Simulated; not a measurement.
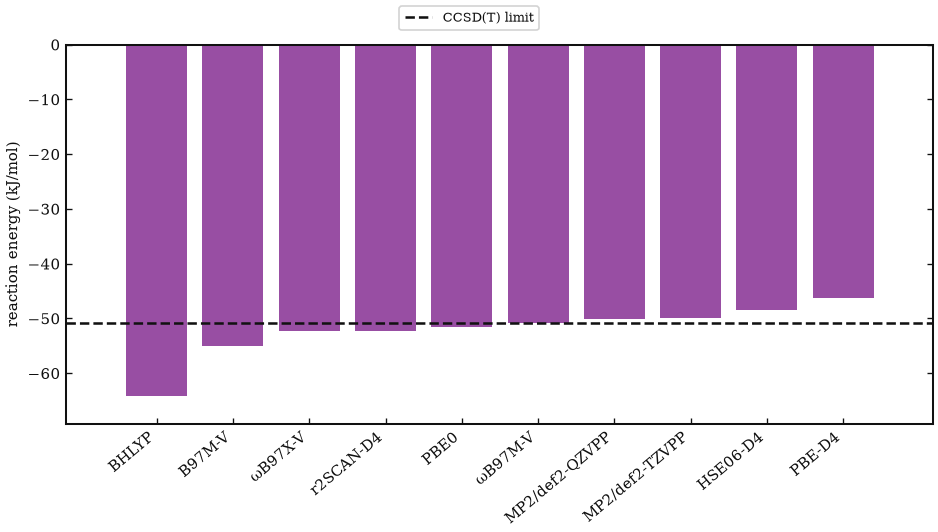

Electronic reaction energy of BSi₂NH₇F (FBN([SiH3])[SiH3]) + SiHOF (O[Si]F) [singlet] → Si₂H₃OF (F[Si]O[SiH3]) [singlet] + BSiNH₅F (FBN[SiH3]) (SMILES in brackets) at several levels (functionals in def2-TZVPP unless a basis is named), isolated molecules at PBE0-D4 triple-zeta geometries, minima by their frequencies, no zero-point or thermal terms. The line is frozen-core CCSD(T) at the basis limit (MP2 extrapolated from triple and quadruple zeta, plus CCSD(T) less MP2 in a smaller set). No dispersion term is added to BHLYP and PBE0. The distance of MP2/def2-QZVPP and MP2/def2-TZVPP to the limit includes basis error.

Q: Which level comes closest to the line (CCSD(T) limit), and which misses most?

A: Closest ωB97M-V (−50.9 kJ/mol), against −50.8 kJ/mol; farthest BHLYP (−64.1 kJ/mol).

Q: What range do the values span, the line included?

A: From −64.1 kJ/mol (BHLYP) to −46.3 kJ/mol (PBE-D4).

Known limits of this run: one conformer of each flexible molecule.
